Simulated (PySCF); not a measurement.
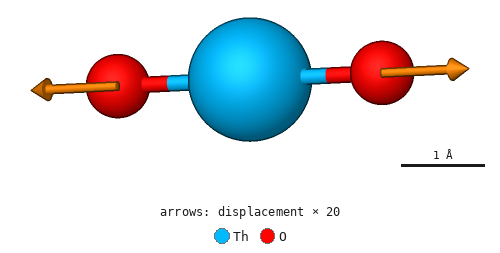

This is a relaxation of ThO₂. The starting structure is drawn; orange arrows show the displacements, magnified 20 times. The two geometries are superimposed by the best rigid fit.

The picture is a ball-and-stick view, seen at a tilt.

Theory: RKS PBE0, Th Stuttgart RSC 1997 with ECP60, O def2-SVP; non-relativistic Hamiltonian with scalar-relativistic core potentials; density fitting in PySCF 2.14.0. (symmetry kept (D∞h))

**Atoms of which element are displaced furthest, and by how much?**

Oxygen: up to 0.061 Å, against 0.000 Å for thorium.

**What happened in the run?**

The largest moves after the best rigid fit, 0.061 Å, are those of O atoms. Th stays in place. Near-neighbour distances that change, for instance: O–Th 1.825 → 1.885 Å. Over 2 geometry steps the energy falls by 3.31 kcal/mol. The largest force component goes from 2.5 to 0.0046 eV/Å.

Cost: the PySCF run behind this (3 atoms in its input) took 14 s (wall time) on 2 threads of Intel Xeon Platinum 8375C (Ice Lake). The host was shared, so the time is rough.
